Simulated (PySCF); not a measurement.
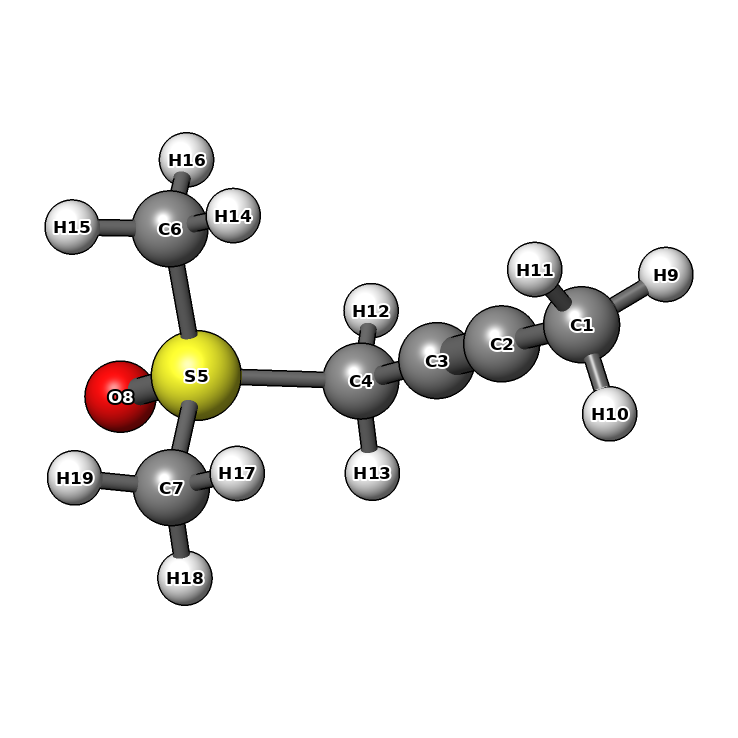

The thickness of each stick grows with its Mayer bond order. The species has charge +1 and is a spin singlet. Computed geometry: PBE0-D3(BJ)/def2-SVP optimisation. No frequency run is at hand to confirm it as a minimum. Method: PBE0/pcSseg-1 in chloroform (IEF-PCM) (PySCF 2.14.0).

Which bond between heavy atoms has the highest Mayer bond order?

Answer. C2–C3, 2.51, at a length of 1.214 Å.

List the Mayer bond orders of C1–C2, C2–C3, C3–C4, C4–S5, S5–C6, S5–C7, S5–O8 (bonds between heavy atoms, one of each equivalent set). Atoms whose distances differ by more than 0.02 Å in this geometry are listed apart.

```csv
bond,Mayer order,length (Å)
C1–C2,1.25,1.448
C2–C3,2.51,1.214
C3–C4,1.08,1.440
C4–S5,0.86,1.815
S5–C6,0.91,1.771
S5–C7,0.91,1.771
S5–O8,1.68,1.455
```

Time and hardware: the PBE0/pcSseg-1 NMR shielding run behind this (19 atoms in its input) needed 58 s of wall time on one thread (processor not recorded).
